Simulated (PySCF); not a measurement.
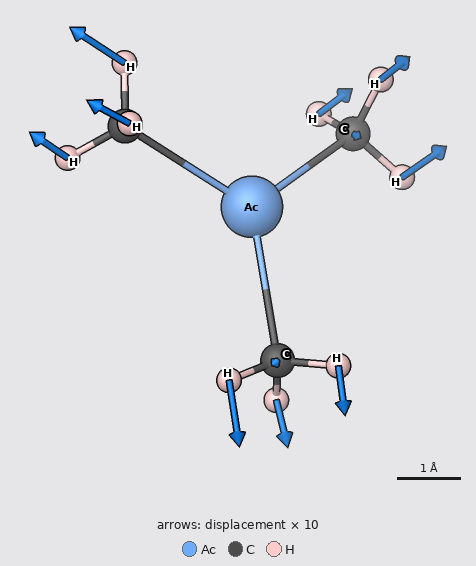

This is a relaxation of C3H9Ac. The starting structure is drawn; blue arrows show the displacements, 10 times their true length. The two geometries are superimposed by the best rigid fit.

A ball-and-stick model, seen at a tilt.

The calculation used RKS PBE, Ac Stuttgart RSC 1997 with ECP60, C def2-SVP, H def2-SVP; non-relativistic Hamiltonian with scalar-relativistic core potentials; density fitting (PySCF 2.14.0). Settings: symmetry kept (C3h).

Atoms of which element are displaced furthest, and by how much?

Answer. Hydrogen: up to 0.11 Å, against 0.02 Å for carbon.

Describe the change and its energy.

Answer. The largest moves after the best rigid fit, 0.11 Å, are those of H atoms. By element the largest moves are H 0.11 Å, C 0.02 Å. Ac stays in place. Near-neighbour distances that change, for instance: C–H 1.090 → 1.119 Å, Ac–C 2.593 → 2.604 Å. Among the angles between lasting bonds that change: Ac–C–H 109.5° → 115.1°, H–C–H 109.5° → 104.2°, H–C–H 109.5° → 105.5°. After 8 geometry steps the energy has fallen by 0.195 eV. Largest force component: 1.3 eV/Å at the start, 0.013 eV/Å at the end.

Cost: the PySCF run behind this (13 atoms in its input) needed 74 s of wall time on 4 threads of Arm Neoverse V1. The host was shared with other jobs, which can slow a run.
